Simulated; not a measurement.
# Layer-resolved density of states of O/Al(100)

The density of states of O/Al(100), projected onto the atoms of each layer (PBE, 5 × 5 k-points in the plane). Symbols along the top name the layers, the dashed line is the Fermi level. The brightest or darkest 1 % of values share one colour.

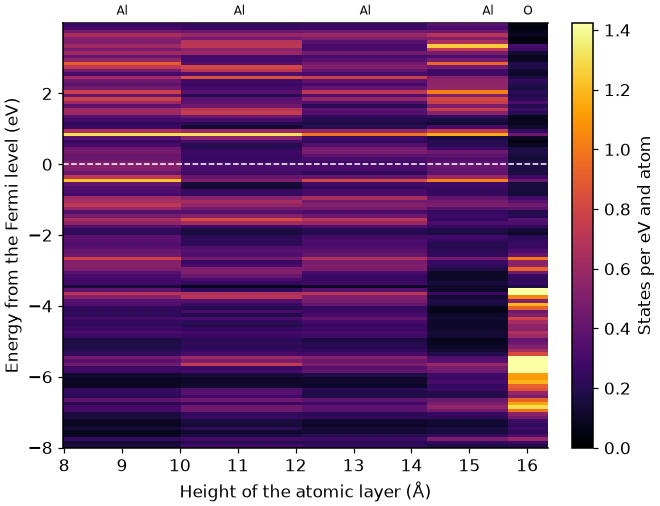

Within 1 eV of the Fermi level the Al layer at 9.0 Å has the most states, 0.52 per eV and atom, and the O layer at 16.0 Å the fewest, 0.19. There is one O atom to 16.4 Å² of surface. O sits on the upper face alone, in hollows; whether it would rather sit elsewhere isn't told here. The lower face is bare.

Values given without a source come from calculations.

Run time: 70 s on 4 threads of Arm Neoverse V1, shared host (relaxation of atoms and DOS, PBE, Al8O, 18 atoms, k-mesh 5×5×1, cutoff 420 eV).
